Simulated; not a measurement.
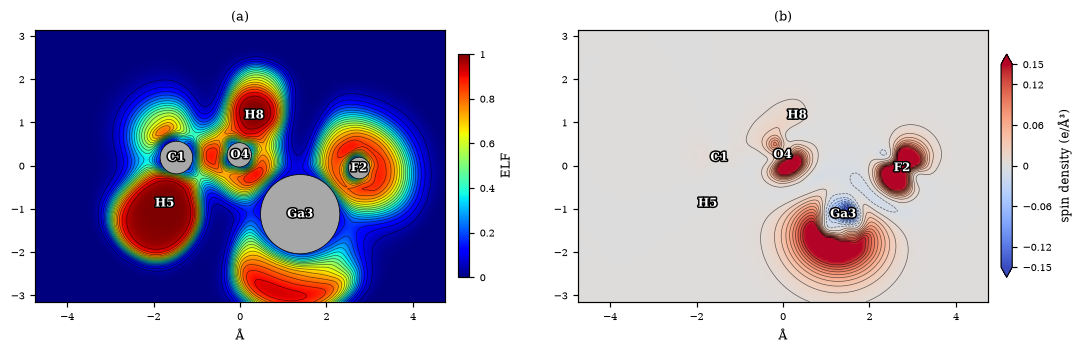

The picture shows: CH₄FGaO (SMILES C[OH+][Ga][F]) (charge +1, doublet). (a) ELF; (b) spin density on the plane of atoms F2, Ga3 and O4. Grey discs cover the atomic cores in the ELF map.

Geometry: PBE0-D3(BJ)/def2-SVP.

Level of theory: isolated molecule in a Gaussian basis; Kohn-Sham density functional theory, functional PBE0.

The calculation's input:

```
basis:
  gaussian:
    orbitals: def2-TZVPD
crystal:
  periodic: [false, false, false]
  atoms:
    - {symbol: C, position_ang: [1.315271, 0.884390, 0.053473]}
    - {symbol: F, position_ang: [-1.034417, -2.151732, 1.836955]}
    - {symbol: Ga, position_ang: [-1.258352, -0.617021, 1.067474]}
    - {symbol: O, position_ang: [0.631501, -0.231288, 0.692244]}
    - {symbol: H, position_ang: [0.546189, 1.604905, -0.246500]}
    - {symbol: H, position_ang: [1.850601, 0.513090, -0.829163]}
    - {symbol: H, position_ang: [2.000074, 1.341811, 0.778245]}
    - {symbol: H, position_ang: [1.244894, -0.925915, 0.993122]}
total_charge: 1
magnetization:
  spin_polarized: true
  initial_magnetization: 1
hamiltonian:
  xc: pbe0
output:
  forces: true
  orbitals: {seedname: orbitals}
```

Launched as:

```sh
dft run input.yaml --threads 2 --pin off --max-ram 4350MiB --events-out events.jsonl --progress --plain --runs-dir runs
```

**Read the bonding off the picture.**

The plane passes through C, F, Ga, O and H nuclei. C–O (1.46 Å): the ELF peaks at about 0.90 between the atoms, as expected for a shared but strongly polarised pair. Ga–F (1.73 Å): the ELF peaks at about 0.80 in the valence shell of F, 0.5 Å from its nucleus, and is about 0.20 at the midpoint. Ga–O (1.96 Å): the ELF peaks at about 0.90 in the valence shell of O, 0.6 Å from its nucleus, and is about 0.20 at the midpoint. O–H (0.97 Å): the ELF climbs to about 1 towards the hydrogen, as it does in any bond to H (an ordinary covalent bond to hydrogen). C–H (1.10 Å): the ELF climbs to about 1 towards the hydrogen; a covalent bond by its length. The ELF also peaks beside F2, away from the bonds: non-bonding electrons, paired or unpaired. The unpaired spin (1 electron) lies mostly on Ga3 (about 0.8) and F2 (about 0.1), in electrons by Hirshfeld's partition.

The run behind this (8 atoms in its input) took 9 s of wall time on 2 threads of Intel Xeon Platinum 8488C (Sapphire Rapids). The host was shared, and the program was a development build.
